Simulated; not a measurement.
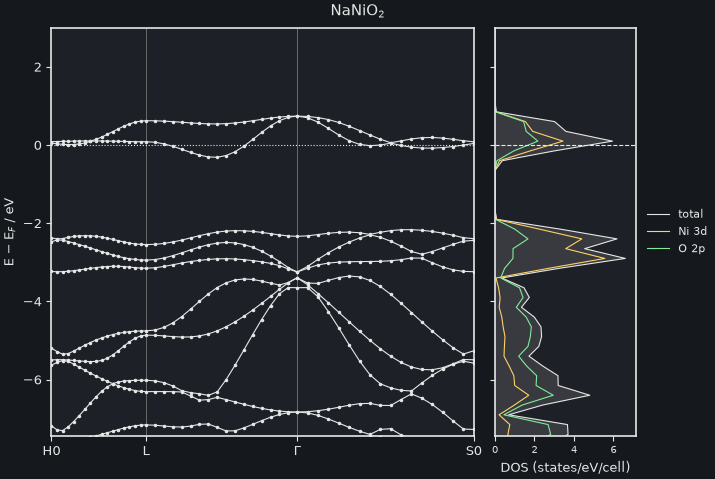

Band structure and density of states. Energies are counted from the Fermi level. The partial curves are projected on Löwdin-orthogonalised atomic shells.

The material is NaNiO$_{2}$, space group R-3m (No. 166), 4 atoms in the cell, a structure borrowed from another compound; a = 2.83 Å, b = 2.83 Å, c = 5.48 Å, α = 104.98°, β = 104.98°, γ = 60.00°.

Level of theory: DFT with r2SCAN, PAW plane waves, no spin polarisation, 10×10×5 k mesh, 500 eV cutoff.

Question: Does this material conduct, going by its bands?

Answer: A metal: 1 band crosses the Fermi level along this path.

Question: Where is the centre of the Ni 3d band?

Answer: Over the range shown, the centre of the Ni 3d weight lies 2.9 eV below the Fermi level, and about 80 % of the shell is filled.

Question: What is the density of states at the Fermi level?

Answer: The density of states at the Fermi level isn't well fixed here: it changes fast, and within 0.3 eV it runs from 1.4 to 6 per eV and cell.

The run has no spin polarisation, so a magnetic state may lie lower. The structure was built from a prototype or by substitution, so it need not be a known phase. The atoms aren't at rest in this cell (largest force 1.3 eV/Å), so the relaxed material can differ. The cell is at 17 GPa in this functional.

The run behind this (4 atoms in its input) needed 29 s of wall time on one thread (processor not recorded). The program was a development build.
